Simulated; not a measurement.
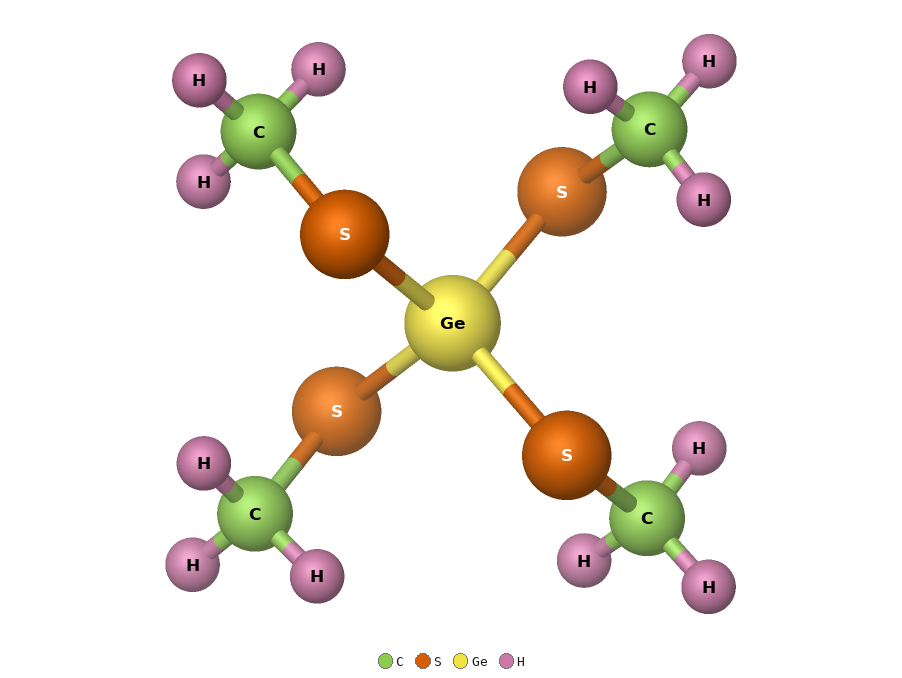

The structure as it stands in the input.

Input file:

```yaml
crystal:
  periodic: [false, false, false]
  atoms:
    - {symbol: C, position_ang: [2.515949, -0.238495, -1.704299]}
    - {symbol: S, position_ang: [1.517242, 1.156177, -1.111709]}
    - {symbol: Ge, position_ang: [-0.005941, 0.000483, 0.002175]}
    - {symbol: S, position_ang: [-1.073892, -1.443230, -1.290739]}
    - {symbol: C, position_ang: [-1.730964, -0.264708, -2.504425]}
    - {symbol: S, position_ang: [-1.356889, 1.547742, 0.825236]}
    - {symbol: C, position_ang: [-2.514515, 0.446932, 1.686522]}
    - {symbol: S, position_ang: [0.889696, -1.258701, 1.586087]}
    - {symbol: C, position_ang: [1.705872, 0.058290, 2.531114]}
    - {symbol: H, position_ang: [3.330316, 0.190913, -2.287494]}
    - {symbol: H, position_ang: [2.927436, -0.804206, -0.868919]}
    - {symbol: H, position_ang: [1.924403, -0.898009, -2.338588]}
    - {symbol: H, position_ang: [-2.298418, -0.850408, -3.227372]}
    - {symbol: H, position_ang: [-2.390826, 0.458329, -2.025875]}
    - {symbol: H, position_ang: [-0.922798, 0.257635, -3.015534]}
    - {symbol: H, position_ang: [-3.259982, 1.088944, 2.155350]}
    - {symbol: H, position_ang: [-2.001605, -0.132768, 2.453388]}
    - {symbol: H, position_ang: [-3.005766, -0.226105, 0.984456]}
    - {symbol: H, position_ang: [0.976842, 0.775425, 2.907212]}
    - {symbol: H, position_ang: [2.446162, 0.573449, 1.919738]}
    - {symbol: H, position_ang: [2.203277, -0.427089, 3.370577]}
basis:
  gaussian: {orbitals: "6-31G*"}
magnetization: {spin_polarized: true, initial_magnetization: 0}
hamiltonian: {xc: {name: revPBE}, dispersion: d3bjatm}
md: {timestep: 0.5 fs, n_steps: 30, ensemble: nve, temperature: 300, initial_velocities: maxwell_boltzmann, seed: 500}
```

Command:

```sh
dft run in.yaml --threads 4 --pin off --events-out ev --progress --plain --max-ram 46080MiB --backend cuda --devices 0, --max-vram 37GiB
```

Output (its end):

```
mean field -104183.20309246 eV, -3828.6620957364 hartree, gradient 1.5e-5 eV, S^2 0.000000; 1 other end points of the search recorded, 0 dependent functions left out
the calculation of the forces begins
reference -104183.20314307 eV, -3828.6620975962 hartree; 66, 66 occupied and 129, 129 virtual orbitals, 2407 factors
md step    30: t =    15.00 fs  T =   179.4 K  F+E_penalty+E_count = -104185.04728821 eV  E_kin = 0.440566 eV  conserved = -104184.60672227 eV  (33 SCF iters)
Total energy: -104185.04733882 eV, -3828.7298705400 hartree
Atom 0 at     2.483220    -0.287758    -1.742689 Å, force     2.053689     0.808217     0.377851 eV/Å
Atom 1 at     1.534272     1.146129    -1.096725 Å, force    -0.003826     0.566800    -0.112070 eV/Å
Atom 2 at    -0.013044     0.004189     0.022179 Å, force    -0.009842     0.139258    -0.759202 eV/Å
Atom 3 at    -1.066019    -1.460648    -1.299756 Å, force    -0.306775     0.256418    -0.458990 eV/Å
Atom 4 at    -1.759806    -0.219328    -2.541385 Å, force     0.086445     0.274287     0.202782 eV/Å
Atom 5 at    -1.361432     1.559103     0.800397 Å, force    -0.473896     0.589806     0.341045 eV/Å
Atom 6 at    -2.477187     0.401199     1.712848 Å, force    -0.620258    -0.186330     0.500643 eV/Å
Atom 7 at     0.896176    -1.256454     1.554854 Å, force     0.697649     0.027408     1.204951 eV/Å
Atom 8 at     1.701092     0.112722     2.570400 Å, force     0.193577     0.304032     0.807799 eV/Å
Atom 9 at     3.509358     0.184235    -2.110562 Å, force    -1.942270    -1.045884     0.333470 eV/Å
Atom 10 at     2.730677    -0.945461    -0.867754 Å, force    -0.189003     0.055037    -0.756086 eV/Å
Atom 11 at     1.901434    -0.786755    -2.529088 Å, force     0.334321    -0.179503    -0.042222 eV/Å
Atom 12 at    -2.275716    -0.844372    -3.295394 Å, force    -0.017625     0.160836     0.148961 eV/Å
Atom 13 at    -2.504158     0.473302    -2.028053 Å, force     0.892459    -0.583750    -0.602648 eV/Å
Atom 14 at    -0.917489     0.331773    -3.058950 Å, force    -0.763283    -0.266700     0.612132 eV/Å
Atom 15 at    -3.260660     0.974973     2.302749 Å, force     0.833577    -0.274842    -0.600311 eV/Å
Atom 16 at    -1.856605    -0.196559     2.432640 Å, force    -0.562941     0.154351    -0.493953 eV/Å
Atom 17 at    -3.010415    -0.240062     0.965352 Å, force     0.351998     0.119878     0.580965 eV/Å
Atom 18 at     0.971890     0.898665     2.904906 Å, force     0.220209    -0.469032    -0.574902 eV/Å
Atom 19 at     2.561855     0.601403     2.045304 Å, force    -0.589954    -0.370493     0.078564 eV/Å
Atom 20 at     2.082851    -0.328656     3.534071 Å, force    -0.184252    -0.079795    -0.788780 eV/Å
Dipole moment:    -0.017836    -0.004203     0.063847 e Å
```

Self-consistency was reached.

The run behind this (21 atoms in its input) needed 58 s of wall time on one NVIDIA H100 GPU, with 4 threads of AMD EPYC 7R13. The host and GPU were shared, and the program was a development build.
